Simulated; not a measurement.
# Into the molecule: pyrrole, selenolate ends, between Au electrodes

The density of states of pyrrole, selenolate ends, between Au electrodes, layer by layer along the current (PBE). Dotted lines bound the molecule, the dashed one is the Fermi level; the scale's end colour stands for higher values too. Spin–orbit coupling is left out.

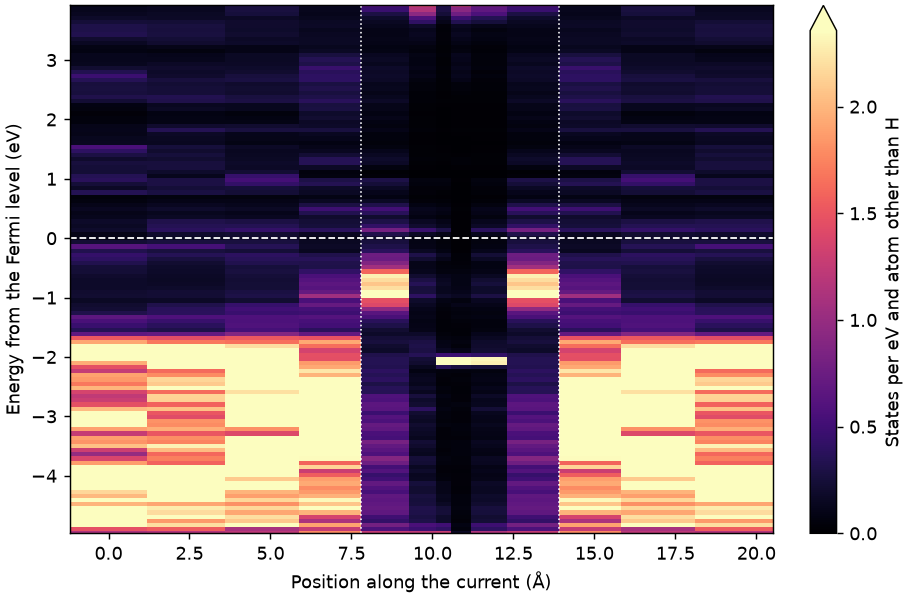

Within 0.15 eV of the Fermi level the electrodes' full layers have about 0.29 states per eV and atom. In the molecule's layers it is about 0.38 (Se), 0.11 to 0.18 (C) and about 0.014 (N), counted for each atom other than hydrogen. How many electrons get through, the map alone doesn't tell. Semilocal functionals put a molecule's levels too close to the Fermi level, which as a rule makes such junctions conduct too well.

Unless a measurement is named, the values are calculated.

Measured cost: 2.4 h on 8 threads of Arm Neoverse N1, shared host (SCF, transmission and DOS, PBE, H3Au47C4Se2N, 57 atoms, k-mesh 4×4×1, cutoff 420 eV).
